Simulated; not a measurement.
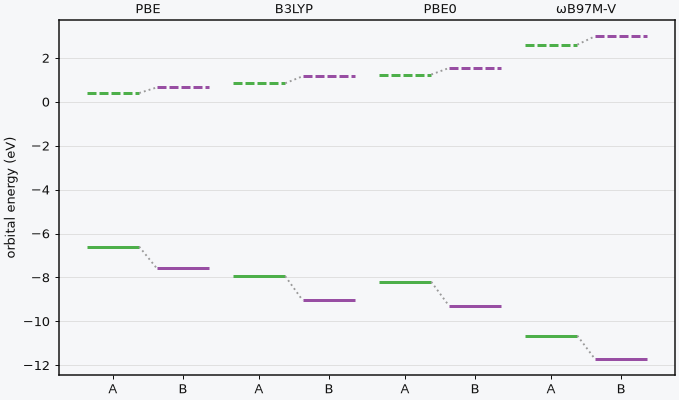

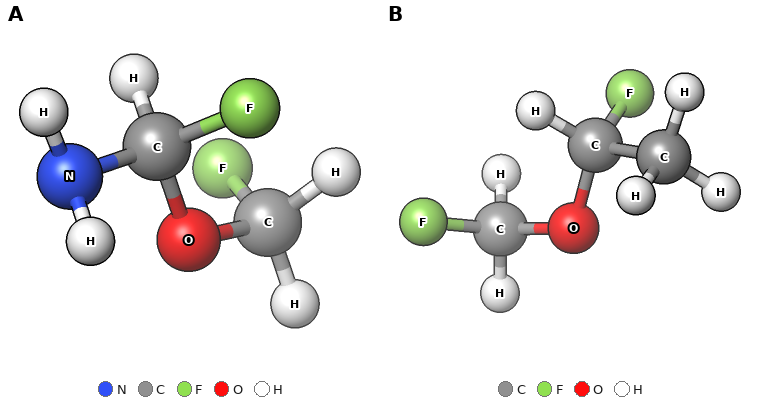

One change: A, C₂H₅F₂NO (SMILES N[C@@H](F)OCF), becomes B, C₃H₆F₂O (SMILES C[C@@H](F)OCF). NH₂ on C is replaced by CH₃. HOMO (solid) and LUMO (dashed) computed in def2-TZVPP at PBE0-D4/def2-TZVP geometries, both minima by their frequencies, gas phase. Empty levels above zero depend strongly on the basis.

> What does the change do to HOMO and LUMO?

PBE: the HOMO falls by 0.98 eV, the LUMO rises by 0.25 eV, and the separation goes from 7.00 to 8.23 eV. B3LYP: the HOMO falls by 1.11 eV, the LUMO rises by 0.32 eV, and the separation goes from 8.79 to 10.22 eV. PBE0: the HOMO falls by 1.08 eV, the LUMO rises by 0.29 eV, and the separation goes from 9.44 to 10.82 eV. ωB97M-V: the HOMO falls by 1.06 eV, the LUMO rises by 0.38 eV, and the separation goes from 13.26 to 14.70 eV.

> Do the functionals agree on the effect?

They agree on the direction for both levels; the HOMO shift lies between −1.11 and −0.98 eV and the LUMO shift between 0.25 and 0.38 eV, while the separations themselves differ by up to 6.5 eV between functionals.

Note: one conformer of each flexible molecule.
